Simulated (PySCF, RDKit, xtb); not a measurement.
**Solving CH3BSi+, step by step**

Given the formula CH3BSi+ (charge +1, odd number of electrons) and nothing else, which arrangement of the atoms is the most stable in the gas at 298.15 K, and what are its properties?

Plan: many cheap relaxations first (GFN2-xTB), then density-functional screening, relaxation at PBE0-D3(BJ)/def2-SVP, vibrations (at GFN2-xTB) and a final energy. The numbers are computed, not measured.

3 further runs of the same task are left out: 3 set aside as unsound or not needed.

## 1. Possible bonding patterns

A program enumerates the bonding patterns with one Lewis structure each (two rings at most, one unusual centre or charged pair), with their diastereomers. O–O, O–halogen and N–halogen bonds and N–N–N chains are not drawn. That gives 15 candidates.

c070 [B]1C[SiH+]1; c120 [B]=[Si+]C; c126 [B]=C[SiH2+]; c157 B1[CH][SiH+]1; c222 [CH2]B=[SiH+]; c276 [CH]=B[SiH2+]; c480 B[C]=[SiH+]; c481 [B+]=[SiH][CH2]; c505 B=[C][SiH2+]; c592 [B+]1[CH][SiH2]1; c601 [BH+][SiH]=[CH]; c719 B[Si+]=[CH]; c828 [BH][Si+]=C; c844 [BH]C=[SiH+]; c948 [B+]=[C][SiH3].

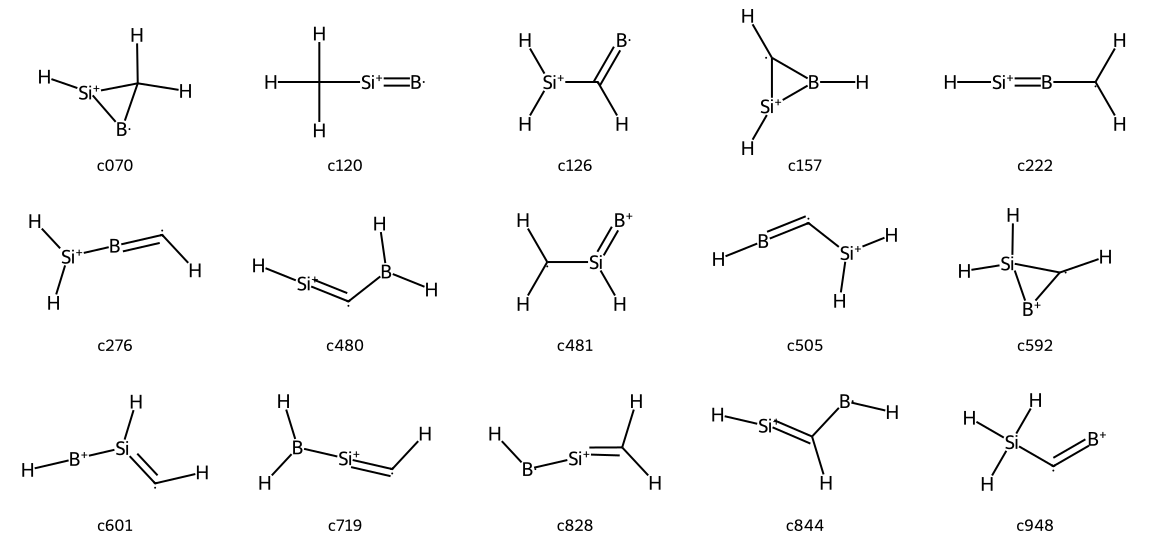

Structural formulas of the candidates.

Candidates are built by distance geometry, with a force field where one applies, in up to four conformers (letters a to d). 10 starts with atoms placed at random are added, to find patterns that the rules miss.

## 2. First filter: tight binding

All 40 starts are relaxed the same way. One of them, c157a (enumerated, embedded by distance geometry and UFF), in full:

start.xyz reads:

```xyz
6
c157a
C     -0.447301     1.539645    -1.552341
B      0.475514     0.862650    -0.406348
Si    -0.080858     2.881337    -0.362181
H      1.120767     0.056648    -0.004746
H      0.179896     1.697311    -2.478186
H     -0.065880     4.260582     0.074335
```

The run is started by

```bash
$ xtb start.xyz --gfn 2 --opt --chrg 1 --uhf 1
```

Output (excerpt; [...] marks lines left out):

```text
* xtb version 6.7.1
[...]
          :  # basis functions                  21          :
[...]
          :  # electrons                        13          :
[...]
          :  Hamiltonian                  GFN2-xTB          :
[...]
          :  net charge                          1          :
          :  unpaired electrons                  1          :
[...]
   *** convergence criteria satisfied after 14 iterations ***
[...]
   *** GEOMETRY OPTIMIZATION CONVERGED AFTER 13 ITERATIONS ***
[...]
   *** convergence criteria satisfied after 3 iterations ***
[...]
         ::                     SUMMARY                     ::
         :::::::::::::::::::::::::::::::::::::::::::::::::::::
         :: total energy              -6.075026499380 Eh    ::
         :: gradient norm              0.000223973113 Eh/a0 ::
         :: HOMO-LUMO gap              2.045037196146 eV    ::
         ::.................................................::
         :: SCC energy                -6.173730124581 Eh    ::
         :: -> isotropic ES            0.123959773727 Eh    ::
         :: -> anisotropic ES         -0.015400586206 Eh    ::
         :: -> anisotropic XC         -0.009021719901 Eh    ::
         :: -> dispersion             -0.001973222453 Eh    ::
         :: repulsion energy           0.098703625201 Eh    ::
         :: add. restraining           0.000000000000 Eh    ::
         :: total charge               1.000000000000 e     ::
         :::::::::::::::::::::::::::::::::::::::::::::::::::::
[...]
         7        1.0000           -0.5517927             -15.0150 (HOMO)
         8                         -0.4766389             -12.9700 (LUMO)
[...]
          | TOTAL ENERGY               -6.075026499380 Eh   |
          | GRADIENT NORM               0.000223973113 Eh/α |
          | HOMO-LUMO GAP               2.045037196146 eV   |
           -------------------------------------------------
[...]
```

## 3. Distinct minima at GFN2-xTB

40 of the 40 relaxations converged; the search merged 24 into others by its test of bonds and energy. 16 distinct structures remain:

```
label             start          SMILES after     spin  energy (kcal/mol)           note
c070a  drawn and random         [CH2]B=[SiH+]  doublet                0.0  bonds changed
 c933            random       [BH2][CH][Si] ‡  doublet                3.6               
c157a             drawn         B1[CH][SiH+]1  doublet                5.9               
c844a             drawn          [BH]C=[SiH+]  doublet                7.3               
c480a  drawn and random           B[C]=[SiH+]  doublet                8.2               
 c261  random and drawn          B=[C][SiH2+]  doublet               10.1               
 c728            random        [CH3][B][Si] ‡  doublet               11.8               
 c225            random       [BH][CH2][Si] ‡  doublet               15.1               
c276b             drawn         [CH]=B[SiH2+]  doublet               22.3               
c828a             drawn           [BH][Si+]=C  doublet               24.2               
c719a  drawn and random           B[Si+]=[CH]  doublet               31.9               
c592a  drawn and random          [B]=C[SiH2+]  doublet               32.8  bonds changed
c120a             drawn            [B]=[Si+]C  doublet               45.6               
 c286            random  [B][C][SiH].[H][H] ‡  doublet               77.8     fell apart
c948a             drawn        [B+]=[C][SiH3]  doublet               80.6               
c481a             drawn       [B+]=[SiH][CH2]  doublet               90.9
```

‡ marks the bonded skeleton alone, with all bonds drawn single: no Lewis structure was assigned that passes a check against the bond lengths.

GFN2-xTB has no spin polarisation, so it can't rank spin states and is rough for open shells.

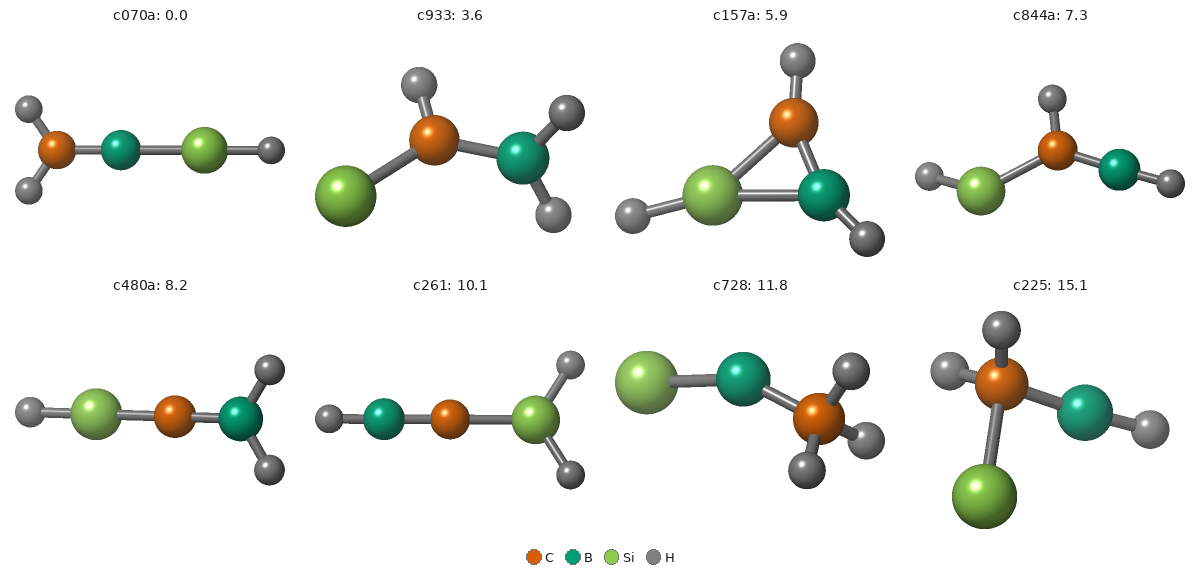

The 8 lowest minima that did not fall apart, with their GFN2-xTB energies in kcal/mol.

## 4. Screening with a density functional

A choice of the minima (the low ones first, few conformers of a pattern, up to a cap) and the lowest that fell apart get a single point at r2SCAN-D4/def2-SVP on the tight-binding geometry, and one at HF/STO-3G for comparison. The first, c070a:

calc.py reads:

```python
from pyscf import gto, dft

mol = gto.Mole()
mol.atom = '''
C    0.796027   0.698948  -0.747061
B    0.166286   1.948687  -0.803522
Si  -0.660905   3.586159  -0.879624
H    0.645148  -0.037990   0.031924
H    1.506010   0.330297  -1.477219
H   -1.317726   4.888098  -0.938729
'''
mol.verbose = 3
mol.charge = 1
mol.basis = 'def2-svp'
mol.max_memory = 3720
mol.spin = 1
mol.build()

mf = dft.UKS(mol, xc='r2scan')
mf = mf.density_fit(auxbasis='def2-universal-jkfit')
mf.disp = 'd4'
mf.conv_tol = 1e-09
mf.grids.level = 3
mf.max_cycle = 100
mf.kernel()
if not mf.converged:
    mf = mf.newton().run(mf.mo_coeff, mf.mo_occ)
for _ in range(3):
    mo, _, stable, _ = mf.stability(return_status=True)
    if stable:
        break
    mf.kernel(mf.make_rdm1(mo, mf.mo_occ))

etot = mf.e_tot
print('E(%s) = %.9f' % ('R2SCAN', etot))
```

The run is started by

```bash
$ OMP_NUM_THREADS=2 python calc.py
```

Output:

```text
WARN: HOMO -0.209955596719952 >= LUMO -0.209955596719952

converged SCF energy = -353.600273828437  <S^2> = 1.0113315  2S+1 = 2.2461803
<class 'pyscf.df.df_jk.DFUKS'> wavefunction is stable in the internal stability analysis
E(R2SCAN) = -353.600273828
```

It took 43 s on 2 threads of Arm Neoverse V2, shared host; peak memory 0.43 GiB.

Relative energies in kcal/mol, each column from its lowest structure that stays in one piece:

| label | SMILES | spin | GFN2-xTB | HF/STO-3G | r2SCAN-D4/def2-SVP |
| --- | --- | --- | --- | --- | --- |
| c225 | [BH][CH2][Si] ‡ | doublet | 15.1 | 19.5 | 0.0 |
| c844a | [BH]C=[SiH+] | doublet | 7.3 | 30.2 | 4.0 |
| c728 | [CH3][B][Si] ‡ | doublet | 11.8 | 16.6 | 6.1 |
| c933 | [BH2][CH][Si] ‡ | doublet | 3.6 | 0.0 | 7.4 |
| c157a | B1[CH][SiH+]1 | doublet | 5.9 | 51.1 | 7.7 |
| c261 | B=[C][SiH2+] | doublet | 10.1 | 33.1 | 11.3 |
| c070a | [CH2]B=[SiH+] | doublet | 0.0 | 49.6 | 19.0 |
| c276b | [CH]=B[SiH2+] | doublet | 22.3 | 42.6 | 29.4 |
| c828a | [BH][Si+]=C | doublet | 24.2 | 59.7 | 35.6 |
| c480a | B[C]=[SiH+] | doublet | 8.2 | 76.1 | 41.8 |
| c286 | [B][C][SiH].[H][H] ‡ | doublet | 77.8 | 153.3 | 92.6 |

‡ marks the bonded skeleton alone, with all bonds drawn single: no Lewis structure was assigned that passes a check against the bond lengths.

(Part 1 of 3 ends here.)
